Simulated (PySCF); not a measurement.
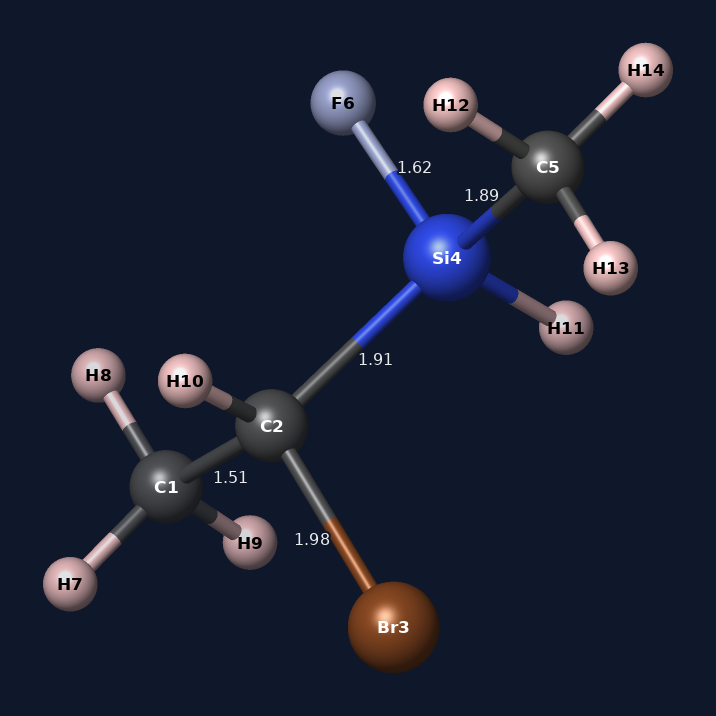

Bond lengths are marked in Å; every bond is drawn as one stick. Computed geometry: GFN2-xTB optimisation. No frequency run is at hand to confirm it as a minimum.

Which of the marked bonds are single, double, triple or aromatic?

Answer. C1–C2 single; C2–Br3 single; C2–Si4 single; Si4–C5 single; Si4–F6 single.

Give the structure as SMILES.

Answer. C[C@@H](Br)[Si@H](C)F

Time and hardware: the TDDFT CAM-B3LYP/def2-SVPD run behind this (14 atoms in its input) took 88 s of wall time on one thread of Arm Neoverse N1, with a peak memory of 0.95 GiB. The host was shared with other jobs, which can slow a run.
